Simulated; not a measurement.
# Pb on Ag(100), hollow start, 2x2 cell: work function, bands and core levels, part 2 of 5

What would XPS and UPS show for Pb on Ag(100), hollow start, 2x2 cell? Spin–orbit coupling is left out of the bands throughout.

DFT, PBE, plane-wave PAW, scalar-relativistic; PAW set soft_1.

So far, work function, upper face (eV): step 2 (the clean face) 4.20.

## Step 3: Relaxation

System of this step: Ag20Pb. The cell holds 21 atoms: 1 Pb and 20 Ag. Its edges and angles: a = 5.869 Å, b = 5.869 Å, c = 25.150 Å, α = 90.0°, β = 90.0°, γ = 90.0°. It derives from Ag. How the cell was made: adsorbate; added: Pb; site: hollow; coverage 0.25 monolayer; cell: 2x2; on one face. Regions: ad, 1 atom (1 Pb); L1, 4 atoms (4 Ag); L2, 4 atoms (4 Ag); L3, 4 atoms (4 Ag); rest, 8 atoms (8 Ag). Vacuum lies along c.

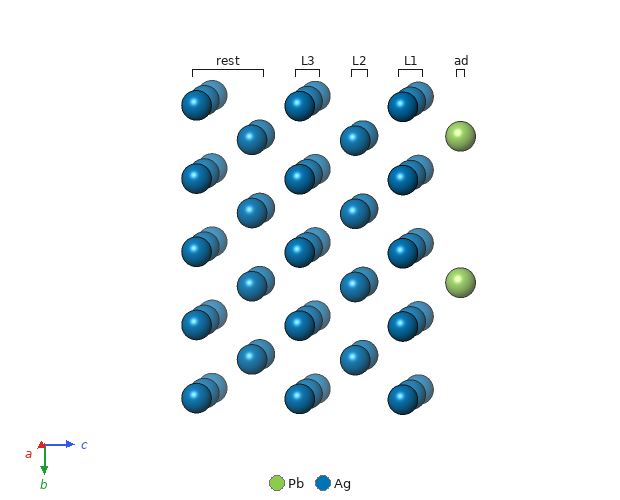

The cell of this step (lead green, silver blue). 1×2×1 cells are drawn. Some periodic images of atoms are drawn too.

Levels and vacuum steps follow bond lengths, so the atoms are relaxed first. 12 atoms are held to stand for the bulk. A dipole correction cancels the field between unlike faces.

input.yaml reads:

```yaml
crystal:
  lattice:
    - [5.8689862838, 0.0, 0.0]
    - [0.0, 5.8689862838, 0.0]
    - [0.0, 0.0, 25.15]
  atoms:
    - { symbol: Pb, position: [0.252626136, 0.25, 0.701789264] }
    - { symbol: Ag, position: [0.0, 0.0, 0.628230616] }
    - { symbol: Ag, position: [0.5, 0.0, 0.628230616] }
    - { symbol: Ag, position: [0.0, 0.5, 0.628230616] }
    - { symbol: Ag, position: [0.5, 0.5, 0.628230616] }
    - { symbol: Ag, position: [0.25, 0.25, 0.545725646] }
    - { symbol: Ag, position: [0.75, 0.25, 0.545725646] }
    - { symbol: Ag, position: [0.25, 0.75, 0.545725646] }
    - { symbol: Ag, position: [0.75, 0.75, 0.545725646] }
    - { symbol: Ag, position: [0.0, 0.0, 0.463220676] }
    - { symbol: Ag, position: [0.5, 0.0, 0.463220676] }
    - { symbol: Ag, position: [0.0, 0.5, 0.463220676] }
    - { symbol: Ag, position: [0.5, 0.5, 0.463220676] }
    - { symbol: Ag, position: [0.25, 0.25, 0.380715706] }
    - { symbol: Ag, position: [0.75, 0.25, 0.380715706] }
    - { symbol: Ag, position: [0.25, 0.75, 0.380715706] }
    - { symbol: Ag, position: [0.75, 0.75, 0.380715706] }
    - { symbol: Ag, position: [0.0, 0.0, 0.298210736] }
    - { symbol: Ag, position: [0.5, 0.0, 0.298210736] }
    - { symbol: Ag, position: [0.0, 0.5, 0.298210736] }
    - { symbol: Ag, position: [0.5, 0.5, 0.298210736] }
kpoints:
  mp_grid: { grid: [6, 6, 1] }
scf:
  occupations: { method: fermi_dirac, width: 0.05 }
  n_extra_bands: 16
hamiltonian:
  xc: pbe
  pseudopotentials: { kind: paw, paw: { folder: soft_1 } }
output:
  forces: true
  write_potential: true
  volumetric_format: []
efield:
  axis: 3
  dipole_correction: true
relax:
  f_tol: 0.03
  max_steps: 45
  constraints: [{ sites: [9, 10, 11, 12, 13, 14, 15, 16, 17, 18, 19, 20] }]
```

Started as:

```sh
dft run input.yaml --threads 8 --pin off --max-ram 40960MiB --backend cuda --events-out ev --progress --plain --runs-dir out
```

Numbers of over 12 decimals in the logs are rounded to 6 here.

The program printed:

```text
[...]
Crystal: 21 atoms, lattice volume = 866.292 Å³
Basis set: ecut = 420 eV, 16905 PW (Γ), exchange–correlation on 80×80×360 points (8 copies of the dense FFT grid, shifted against one another)
Bands: 213, of which v1, the nominal top of the filled ones, is band 197 counted from 1 (196 counted from 0)
Symmetry: 2 space group operations
[...]
k-points: 16 of 36 (time reversal used)
[...]
SCF iter   1: F=—  HF=-163721.611999 eV  |F-HF|=—  |Δ(HF+E_count)|=         —  Δρ=4.03e-2  dr2=1.64e1  ethr=3.10e-3  p=0.000 e·Å  D=2.77e-6 V/Å  ΔV_dip=-0.00 eV  dr2_dipole=9.90e-2  V_vac-E_F(+/−)=4.64/4.64 eV  ⟨swp⟩=6.0  Hψ=13509  notcnv=0  defer=7
[...]
SCF iter   2: F=—  HF=-163724.278767 eV  |F-HF|=—  |Δ(HF+E_count)|=    2.67e0  Δρ=5.59e-2  dr2=2.30e1  ethr=3.10e-3  p=-0.001 e·Å  D=-2.33e-4 V/Å  ΔV_dip=0.01 eV  dr2_dipole=1.63e-2  V_vac-E_F(+/−)=4.17/4.16 eV  ⟨swp⟩=2.9  Hψ=8263  notcnv=0  defer=84
[...]
SCF iter   8: F=-163717.394786 eV  HF=-163717.394784 eV  |F-HF|=2.17e-6  |Δ(HF+E_count)|=   1.49e-5  Δρ=2.93e-5  dr2=8.09e-6  ethr=5.71e-9  p=0.044 e·Å  D=9.09e-3 V/Å  ΔV_dip=-0.23 eV  dr2_dipole=4.91e-7  V_vac-E_F(+/−)=4.01/4.24 eV  ⟨swp⟩=12.1  Hψ=35047  notcnv=0
SCF 1 converged in 8 iterations: F = -163717.394786 eV  dr2 = 8.09e-6
[...]
relax step   1: F+E_penalty+E_count = -163717.39478604 eV  Δ(F+E_penalty+E_count) = +0.000e0 eV  max|allowed force component| = 1.014e0 eV/Å  Δτ_max = 0.0000 Å  (8 SCF iters, dr2 threshold 2.25e-5 eV, accepted)
[...]
SCF iter   1: F=—  HF=-163717.472661 eV  |F-HF|=—  |Δ(HF+E_count)|=         —  Δρ=2.06e-3  dr2=2.28e-1  ethr=6.26e-5  p=0.044 e·Å  D=9.09e-3 V/Å  ΔV_dip=-0.23 eV  dr2_dipole=9.95e-2  V_vac-E_F(+/−)=3.99/4.22 eV  ⟨swp⟩=1.9  Hψ=12349  notcnv=0  defer=70
[...]
SCF 2 converged in 5 iterations: F = -163717.462891 eV  dr2 = 4.64e-5
[...]
relax step   2: F+E_penalty+E_count = -163717.46289102 eV  Δ(F+E_penalty+E_count) = -6.810e-2 eV  max|allowed force component| = 4.875e-1 eV/Å  Δτ_max = 0.1627 Å  (5 SCF iters, dr2 threshold 6.42e-5 eV, accepted)
[...]
SCF 3 converged in 5 iterations: F = -163717.505067 eV  dr2 = 4.80e-6
relax step   3: F+E_penalty+E_count = -163717.50506651 eV  Δ(F+E_penalty+E_count) = -4.218e-2 eV  max|allowed force component| = 1.151e-1 eV/Å  Δτ_max = 0.0482 Å  (5 SCF iters, dr2 threshold 1.49e-5 eV, accepted)
[...]
SCF 4 converged in 6 iterations: F = -163717.506579 eV  dr2 = 8.13e-8
relax step   4: F+E_penalty+E_count = -163717.50657855 eV  Δ(F+E_penalty+E_count) = -1.512e-3 eV  max|allowed force component| = 6.358e-3 eV/Å  Δτ_max = 0.0213 Å  (6 SCF iters, accepted)
[...]
SCF converged after 6 iterations
[...]
--- Relaxed structure (4 steps of the walk, 4 accepted, 0 SCFs on fresh bases) ---
  F+E_penalty+E_count = -163717.50657855 eV   max|allowed force component| = 6.358e-3 eV/Å
  atoms:
    - { symbol: Pb, position: [0.250424, 0.25, 0.705510] }
    - { symbol: Ag, position: [-0.00598405, -0.00600308, 0.627253] }
    - { symbol: Ag, position: [0.506094, -0.00607791, 0.627214] }
    - { symbol: Ag, position: [-0.00598405, 0.506003, 0.627253] }
    - { symbol: Ag, position: [0.506094, 0.506078, 0.627214] }
    - { symbol: Ag, position: [0.250004, 0.25, 0.545828] }
    - { symbol: Ag, position: [0.750041, 0.25, 0.545527] }
    - { symbol: Ag, position: [0.249987, 0.750000, 0.545526] }
    - { symbol: Ag, position: [0.750059, 0.750000, 0.544549] }
    - { symbol: Ag, position: [0.0, 0.0, 0.463221] }
    - { symbol: Ag, position: [0.5, 0.0, 0.463221] }
    - { symbol: Ag, position: [0.0, 0.5, 0.463221] }
    - { symbol: Ag, position: [0.5, 0.5, 0.463221] }
    - { symbol: Ag, position: [0.25, 0.25, 0.380716] }
    - { symbol: Ag, position: [0.750000, 0.25, 0.380716] }
    - { symbol: Ag, position: [0.25, 0.750000, 0.380716] }
    - { symbol: Ag, position: [0.750000, 0.750000, 0.380716] }
    - { symbol: Ag, position: [0.0, 0.0, 0.298211] }
    - { symbol: Ag, position: [0.5, 0.0, 0.298211] }
    - { symbol: Ag, position: [0.0, 0.5, 0.298211] }
    - { symbol: Ag, position: [0.5, 0.5, 0.298211] }
```

Wall time 7.2 s (1 × NVIDIA GB200 with 8 threads of Arm Neoverse V2, shared host); peak memory 1.8 GiB; 24 s of CPU time.

Step by step:

| step | energy less that of the first step (eV) | largest force component (eV/Å) |
| --- | --- | --- |
| 1 | 0.0000 | 1.0136 |
| 2 | -0.0681 | 0.4875 |
| 3 | -0.1103 | 0.1151 |
| 4 | -0.1118 | 0.0064 |

The run keeps the 2 symmetry operations that it works with, so distortions that break them were not tested.

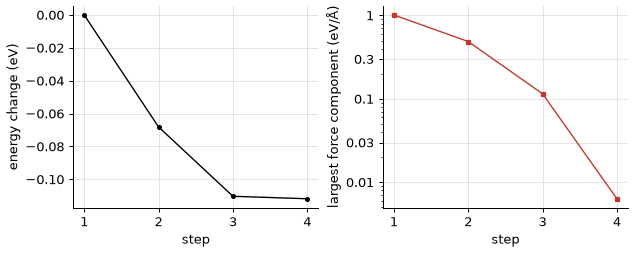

Energy and largest force along the relaxation.

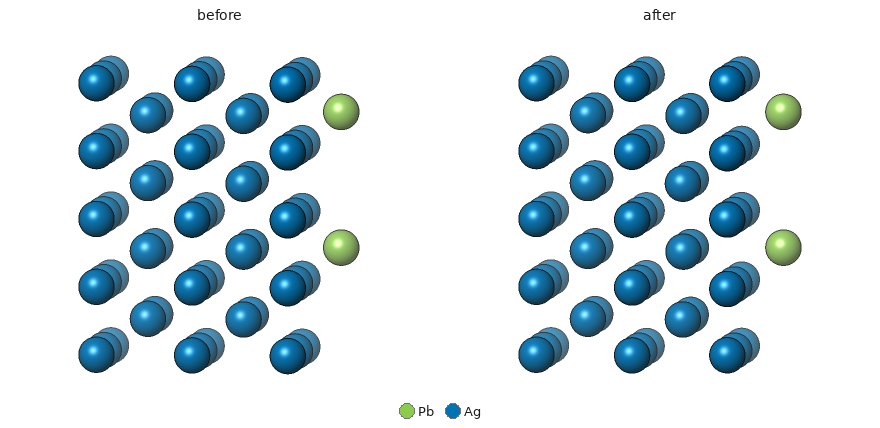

Before and after, at one scale.

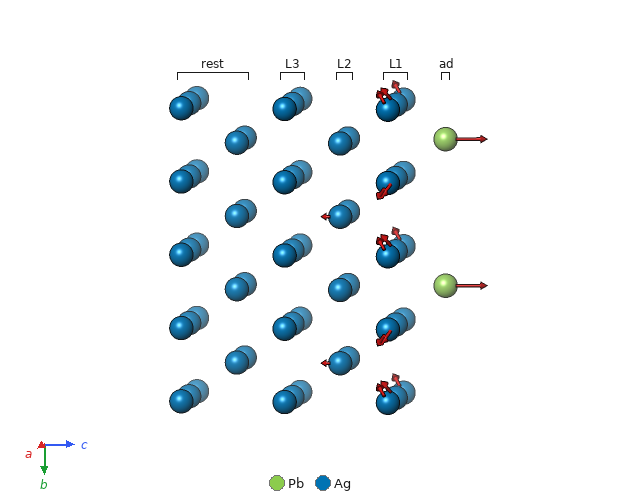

Displacements in the relaxation, exaggerated; the longest in the cell stands for 0.09 Å. 1×2×1 cells are drawn. Some periodic images of atoms are drawn too.

The atoms that moved most (Å):

| atom | dx | dy | dz | length |
| --- | --- | --- | --- | --- |
| Pb1 | -0.013 | 0.000 | 0.094 | 0.094 |
| Ag3 | 0.036 | -0.036 | -0.026 | 0.057 |
| Ag5 | 0.036 | 0.036 | -0.026 | 0.057 |
| Ag2 | -0.035 | -0.035 | -0.025 | 0.055 |
| Ag4 | -0.035 | 0.035 | -0.025 | 0.055 |
| Ag9 | 0.000 | 0.000 | -0.030 | 0.030 |
| Ag8 | 0.000 | 0.000 | -0.005 | 0.005 |

Numbers from this step:

```
free energy               : -163717.5066 eV
energy at zero smearing   : -163717.4752 eV
smearing term TS          : 0.06281 eV
Fermi energy              : 4.834 eV
symmetry operations       : 2
work function, upper face : 3.913 eV
work function, lower face : 4.236 eV
```

The relaxation ends 5.3 meV an atom lower, with a largest force component of 0.0064 eV/Å on the free atoms. For the work function, upper face, step 2 gave 4.20 eV; this run, with 21 atoms, gives 3.91 eV (-7 %).

(Continued in part 3 of 5.)

[Logs are printed without paths, hosts, clocks, repeated set-up lines and the standing remarks that a program may print on its own settings, such as how far it seeks lower states.]

[Hosts, paths, dates, database ids (printed as entryN), source tags and the programs' standing remarks are cut or masked in the printed files.]

[Maps of the electrostatic potential energy from the program leave out the sawtooth potential of an applied field or a dipole correction, so their vacuum need not be flat; work functions include it.]
